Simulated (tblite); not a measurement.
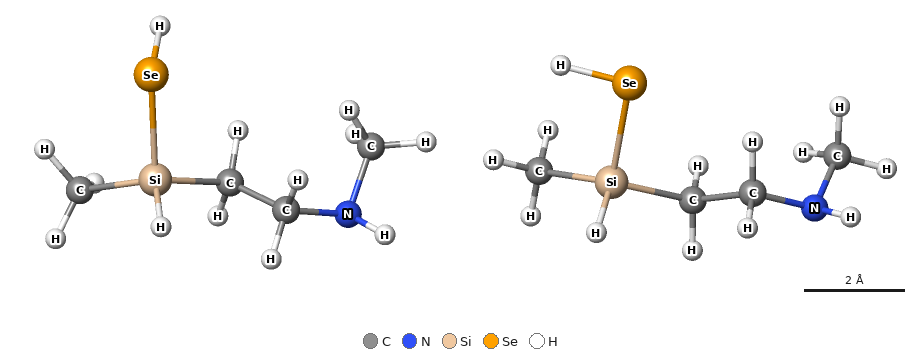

Two geometries of C4H13NSeSi, drawn at one scale. One is the start of a relaxation, the other its converged end. Style: ball-and-stick. Shown face on.

These are results of GFN2-xTB geometry optimisation, gas phase in tblite 0.8.0, not measurements. 

**Which of the two is the end point?**

The right one is the relaxed one. The energy falls by 68.0 kJ/mol in 198 geometry steps. An H atom moves most after the best rigid fit: 2.02 Å. By element the largest moves are H 2.02 Å, C 0.48 Å, Se 0.42 Å, N 0.35 Å, Si 0.15 Å. Near-neighbour distances that change, for instance: H–Se 1.556 → 1.431 Å, C–Si 1.852 → 1.899 Å, H–N 1.062 → 1.015 Å, C–H 1.124 → 1.085 Å. Among the angles between lasting bonds that change: Si–Se–H 105.3° → 96.2°, N–C–H 105.9° → 111.9°, C–N–C 109.0° → 114.1°. Among other motions, groups turn about Se–Si by about 110°, C–Si by about 45°, C–Si by about 45°. The run took 1.4 s on 1 thread of Arm Neoverse V2, on a shared host.
